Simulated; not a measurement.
# SnSO (1T monolayer (Janus)): the gap up the ladder of methods, part 2 of 2

What gap does each level of theory give for SnSO (1T monolayer (Janus)), and in what time?

Density functionals, hybrids and G0W0, plane waves, PAW. Known limits of the many-body steps: finite bands, screening cutoff and k mesh; no spin-orbit coupling in G0W0; screening cutoff under 40 eV in some runs; crude mesh.

So far. Step 5 (PBE0 on the 6×6×1 mesh): Over mesh and listed points the gap is 2.432 eV, direct, at k = Γ. PBE0 against HSE06: 2.432 − 1.734 = +0.698 eV, with the same mesh, files and cutoff, and both edges at the same k points. The program's warnings for this run: xc potential rough in thin density. Step 6 (G0W0@PBE, 6×6×1 mesh, 567 empty bands, screening to 90 …): Over 5 of 7 irreducible mesh points the G0W0 gap is 2.422 eV, direct, at k = Γ. The PBE gap of this run on the mesh is 0.855 eV.

In doubt: masses and optical values from hybrid runs of this build are listed as unsure, which bears on the screening that GW takes from such a start.

## (7) G0W0@HSE06, 6×6×1 mesh, 263 empty bands, screening to 54 eV, PAW set soft_1 files

This step: G0W0 on HSE06, plane waves, PAW; PAW set soft_1.

The input, input.yaml:

```yaml
crystal:
  lattice:
    - [3.4627542036, 0.0, 0.0]
    - [-1.7313771018, 2.9988331074, 0.0]
    - [0.0, 0.0, 28.2]
  atoms:
    - { symbol: Sn, position: [0.0, 0.0, 0.5105366103] }
    - { symbol: O, position: [0.3333333333, 0.6666666667, 0.5439475184] }
    - { symbol: S, position: [0.6666666667, 0.3333333333, 0.4560524816] }
  periodic: [true, true, false]
kpoints:
  mp_grid: { grid: [6, 6, 1] }
hamiltonian:
  xc: hse06
  pseudopotentials: { kind: paw, paw: { folder: soft_1 } }
scf:
  occupations: { method: fixed }
gw:
  n_empty_bands: 263
  ecut_chi: 54.0
  qp_bands: [v2, c2]
  qp_kpoints: band_edges
  screening: { model: contour_deformation }
```

Launch:

```
$ dft run input.yaml --threads 4 --pin off --max-ram 17510MiB --backend cpu --events-out ev --progress --plain --runs-dir out
```

Numbers of over 12 decimals in the logs are rounded to 6 here.

Output:

```text
[...]
Crystal: 3 atoms, lattice volume = 292.835 Å³
Basis set: ecut = 420 eV, 5741 PW (Γ)
Bands: 17, of which v1, the nominal top of the filled ones, is band 13 counted from 1 (12 counted from 0)
Symmetry: 6 space group operations
[...]
k-points: 7 of 36 (time reversal used)
[...]
1    14     -4.3246   -11.3230    -2.6968   -15.0319  0.8121    -3.2932    -3.3125  root
     1    15     -1.0607    -8.2289    -3.3513   -12.4686  0.8109    -0.1582    -0.1723  root
[...]
6    12     -8.8680   -22.2385     3.5896   -18.6007  0.7478    -8.9162    -8.9161  root
     6    13     -8.1303   -19.9128     2.3694   -17.3619  0.7712    -8.3125    -8.3118  root
     6    14     -2.9434   -12.6862    -3.0488   -17.0017  0.7913    -1.6318    -1.6767  root
     6    15      0.1784    -8.1789    -3.5021   -12.5965  0.8059     1.1106     1.0939  root
[key lines of the parts left out:]
Free energy (F): -7497.882179 eV
Fermi energy:    -7.014762 eV
```

Elapsed: 4.2 min, on 4 threads of Arm Neoverse V1, shared host; peak memory 3.6 GiB; 16 min of CPU time.

Numbers from this step:

| Item | Value |
| --- | --- |
| bands summed | 276 |
| plane waves in the screening matrix | 261 |
| G0W0 gap over the corrected points | 2.787 eV |
| k of the valence top | 0, 0, 0 |
| k of the conduction bottom | 0, 0, 0 |
| starting gap on the mesh | 1.734 eV |
| Z at the valence top | 0.7852 |
| Z at the conduction bottom | 0.8234 |
| least direct G0W0 gap over the corrected points | 2.787 eV |

Over 5 of 7 irreducible mesh points the G0W0 gap is 2.787 eV, direct, at k = Γ. The HSE06 gap of this run on the mesh is 1.734 eV. The two states that bound the G0W0 gap lie that far apart at the start, so the correction of the gap is 2.787 − 1.734 = +1.053 eV. G0W0@HSE06 against G0W0@PBE with 276 bands (a further run, in the table below): 2.787 − 2.323 = +0.464 eV, with the same mesh, files and cutoffs, and both edges at the same k points. The program doubts an edge level of G0W0@PBE with 276 bands (6×6×1, soft_1 PAW).

## (8) The ladder

Each gap is the least one over the points named; times are wall times on shared hosts, not benchmarks. A G0W0 time includes the run's own self-consistent start. Runs with listed points see these and the mesh alone, so an edge that moves elsewhere is missed. Rows marked * are further runs, not shown as steps, whose inputs differ from the G0W0 step on the same start in the columns given; solver thresholds can differ too. Rows marked ? have an edge level that the program doubts.

```
     level   mesh       files, cutoff  bands summed, screening                           points  gap (eV)  valence top  conduction bottom  least direct gap (eV)     time
       PBE  6×6×1  soft_1 PAW, 420 eV                        -                    mesh and path     0.855            Γ                  Γ                  0.855    4.2 s
   PBE+SOC  9×9×1  soft_1 PAW, 420 eV                        -                    mesh and path     0.820            Γ                  Γ                  0.820     26 s
     HSE06  6×6×1  soft_1 PAW, 420 eV                        -           mesh and listed points     1.734            Γ                  Γ                  1.734     58 s
      PBE0  6×6×1  soft_1 PAW, 420 eV                        -           mesh and listed points     2.432            Γ                  Γ                  2.432     56 s
G0W0@PBE*?  6×6×1  soft_1 PAW, 420 eV               106, 27 eV   5 of 7 irreducible mesh points     2.265            Γ                  Γ                  2.265     18 s
G0W0@PBE*?  6×6×1  soft_1 PAW, 420 eV               276, 54 eV   5 of 7 irreducible mesh points     2.323            Γ                  Γ                  2.323     76 s
 G0W0@PBE?  6×6×1  soft_1 PAW, 420 eV               580, 90 eV   5 of 7 irreducible mesh points     2.422            Γ                  Γ                  2.422  6.6 min
 G0W0@PBE*  9×9×1  soft_1 PAW, 420 eV               276, 54 eV  8 of 12 irreducible mesh points     2.297            Γ                  Γ                  2.297  4.3 min
 G0W0@PBE*  3×3×1  soft_1 PAW, 420 eV               276, 54 eV   2 of 3 irreducible mesh points     1.547            Γ                  Γ                  1.547     21 s
G0W0@HSE06  6×6×1  soft_1 PAW, 420 eV               276, 54 eV   5 of 7 irreducible mesh points     2.787            Γ                  Γ                  2.787  4.2 min
```

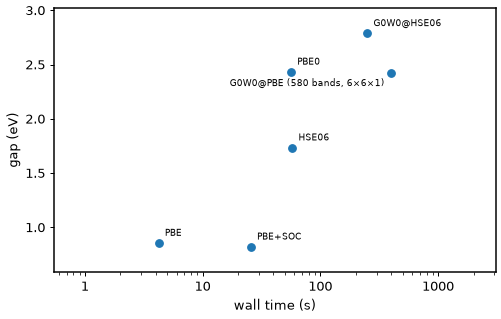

Gap against wall time for the runs shown as steps.

## (9) What came out

| Property | Result |
| --- | --- |
| PBE, over mesh and path | 0.855 eV |
| PBE+SOC, over mesh and path | 0.820 eV |
| HSE06, over mesh and listed points | 1.734 eV |
| PBE0, over mesh and listed points | 2.432 eV |
| G0W0@PBE (580 bands, 6×6×1), over 5 of 7 irreducible mesh points | 2.422 eV |
| G0W0@HSE06, over 5 of 7 irreducible mesh points | 2.787 eV |
| known limits | finite bands, screening cutoff and k mesh; no spin-orbit coupling in G0W0; screening cutoff under 40 eV in some runs; crude mesh |

The rows run from 0.820 eV (PBE+SOC) to 2.787 eV (G0W0@HSE06). They differ in mesh, bands and screening cutoff of G0W0 and the points over which the gap was sought as well as in level, so only pairs that share these are like for like. HSE06 against PBE: 1.734 − 0.855 = +0.879 eV, with the same mesh, files and cutoff, and both edges at the same k points. PBE0 against HSE06: 2.432 − 1.734 = +0.698 eV, with the same mesh, files and cutoff, and both edges at the same k points. G0W0@HSE06 against G0W0@PBE with 276 bands: 2.787 − 2.323 = +0.464 eV, with the same mesh, files and cutoffs, and both edges at the same k points. The program doubts an edge level of G0W0@PBE with 276 bands (6×6×1, soft_1 PAW). G0W0@PBE (580 bands, 6×6×1) moves the gap of its own start on the mesh by 2.422 − 0.855 = +1.567 eV, between the same two levels. Both edges that PBE shows over mesh and path lie at k points where levels were corrected. Levels at other points were not corrected, so a lower G0W0 gap elsewhere in the zone is not ruled out. G0W0@HSE06 moves the gap of its own start on the mesh by 2.787 − 1.734 = +1.053 eV, between the same two levels. Both edges that HSE06 shows over mesh and listed points lie at k points where levels were corrected. Levels at other points were not corrected, so a lower G0W0 gap elsewhere in the zone is not ruled out. What spin-orbit coupling does to the G0W0 levels was not computed, so no sum with the G0W0 gap is formed. For G0W0@PBE: from 106 bands and 27 eV to 580 bands and 90 eV the gap moves by 2.422 − 2.265 = +0.157 eV (rung by rung 2.265, 2.323, 2.422 eV); bands and screening cutoff rise together, so their parts are not told apart. An edge row is in doubt in the runs with 106, 276 and 580 bands, so no limit is drawn and it is not known. The other G0W0 rows are shown at one basis each (276 bands), so their distance from the limit is not known here. With the 9×9×1 mesh in place of the 6×6×1 mesh and all else as in the G0W0@PBE row with 276 bands, the gap differs by 2.297 − 2.323 = −0.026 eV, and that of the start by 0.859 − 0.855 = +0.004 eV. The program doubts an edge level of G0W0@PBE with 276 bands (6×6×1, soft_1 PAW). With the 3×3×1 mesh in place of the 6×6×1 mesh and all else as in the G0W0@PBE row with 276 bands, the gap differs by 1.547 − 2.323 = −0.776 eV, and that of the start by 0.829 − 0.855 = −0.026 eV. The program doubts an edge level of G0W0@PBE with 276 bands (6×6×1, soft_1 PAW). For G0W0@PBE (580 bands, 6×6×1): the program marks 19 of the 20 corrected levels as in doubt (energies apart, Σc rises), among them the valence top. The G0W0 runs are scalar-relativistic. G0W0 is shown with one set of atomic data (soft_1 PAW), so the error from the files is not known here. A screening cutoff under 40 eV is crude: G0W0@PBE with 106 bands at 27 eV. The 3×3×1 mesh is crude for this cell: the images of its supercell lie only 10 Å apart. Failed or unusable runs of this series, left out of the table: G0W0@PBE (6×6×1 mesh, soft_1 PAW files, 420 eV, 1043 empty bands) reached its time limit after 25 min.

[Paths, hosts, dates, memory and timing lines, banners, echoed tables and standing remarks are left out of the program output.]

[Logs are printed without paths, hosts, clocks, repeated set-up lines and the standing remarks that a program may print on its own settings, such as how far it seeks lower states.]

[Runs of the session that timed out or met a known fault of the program may be left out.]

[Cells called generated may have been cut or substituted from an entry of the Crystallography Open Database or the Materials Project.]

[Hosts, paths, dates, database ids (printed as entryN), source tags and the programs' standing remarks are cut or masked in the printed files.]
